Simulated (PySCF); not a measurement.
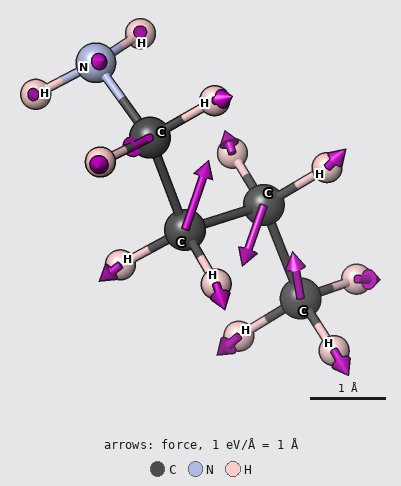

Starting geometry of C₄H₁₁N with the computed forces as purple arrows. Style: ball-and-stick. Shown from a free direction.

The start comes from GFN2-xTB.

Computed with PBE0-D3(BJ)/def2-SVP geometry optimisation, gas phase in PySCF. 

> Is this structure relaxed? If not, where do the atoms go?

It isn't relaxed: the largest force vector, on a C atom, is 0.99 eV/Å. The final displacements have little in common with the starting forces (cosine between the two patterns 0.24). The energy falls by 0.043 eV in 3 geometry steps. An H atom moves most after the best rigid fit: 0.070 Å. By element the largest moves are H 0.070 Å, C 0.034 Å, N 0.020 Å. Among the contacts that change: C–H 1.094 → 1.107 Å, C–C 1.537 → 1.529 Å. Bond angles that change, for instance: H–C–H 107.9° → 105.4°.

Cost: the PBE0-D3(BJ)/def2-SVP geometry optimisation behind this (16 atoms in its input) took 63 s (wall time) on one thread (processor not recorded).
